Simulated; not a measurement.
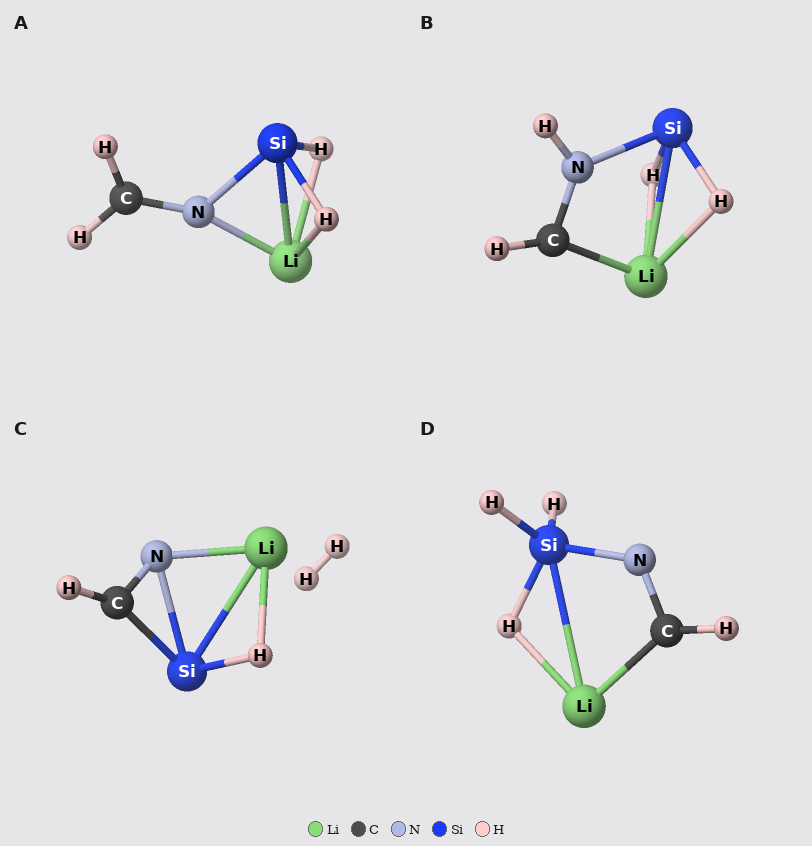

4 stationary structures of one formula. Geometries: PBE0-D4/def2-TZVP. Electronic energies: RHF-CCSD(T) (frozen core)/def2-TZVPP, without zero-point energy. No frequency run is at hand to confirm each as a minimum. Each is one conformer, not always the lowest.

> Which structure is the most stable?

A is lowest (Cs); D lies 77.2 kJ/mol above it (Cs), B lies 90.1 kJ/mol above it (Cs), C lies 158.3 kJ/mol above it (C1).

Time and hardware: 4 timed runs behind this (CCSD(T)/def2-TZVPP; inputs of 8 atoms) took 32 to 39 s of wall time each, on 2 threads of Arm Neoverse V1. The hosts were shared, so the times are rough. The program was a development build.
